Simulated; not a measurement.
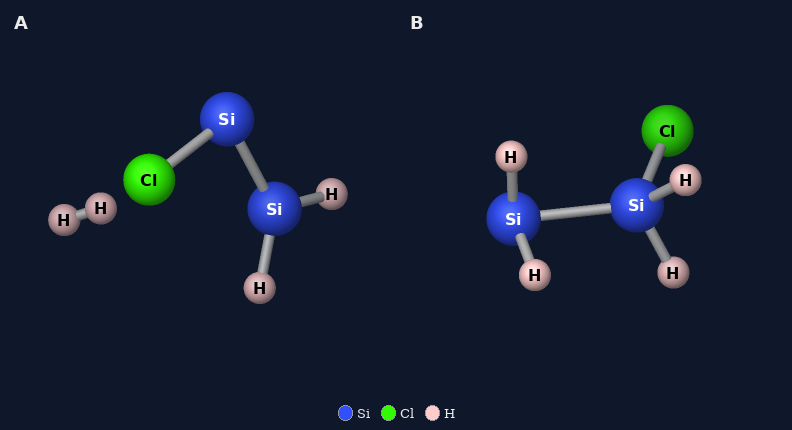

2 stationary structures of one formula. State: charge −1, singlet. Geometries: PBE0-D4/def2-TZVPD. Electronic energies: RHF-CCSD(T) (frozen core)/def2-TZVPPD, without zero-point energy. No frequency run is at hand to confirm each as a minimum. Each is one conformer, not always the lowest.

**Rank them by energy, lowest first.**

B is lowest (C1); A lies 34.0 kcal/mol above it (C1).

Give E(B) − E(A) in kcal/mol at these levels too: B3LYP-D4/def2-TZVPPD; r2SCAN-D4/def2-TZVPPD; PBE-D4/def2-TZVPPD; RHF-CCSD(T) (frozen core)/def2-TZVPPD; PBE0-D4/def2-TZVPD; ωB97M-V/def2-TZVPPD; PBE0-D4/def2-TZVPPD.

| level | E(B) − E(A) (kcal/mol) |
| --- | --- |
| B3LYP-D4/def2-TZVPPD | −33.8 |
| r2SCAN-D4/def2-TZVPPD | −35.3 |
| PBE-D4/def2-TZVPPD | −32.1 |
| RHF-CCSD(T) (frozen core)/def2-TZVPPD | −34.0 |
| PBE0-D4/def2-TZVPD | −36.3 |
| ωB97M-V/def2-TZVPPD | −37.1 |
| PBE0-D4/def2-TZVPPD | −36.3 |

Run times: 14 timed runs behind this (inputs of 7 atoms) took 2.9 to 71 s of wall time each (median 6.8 s), on 2 threads of Arm Neoverse V1. The hosts were shared with other jobs. The program was a development build.
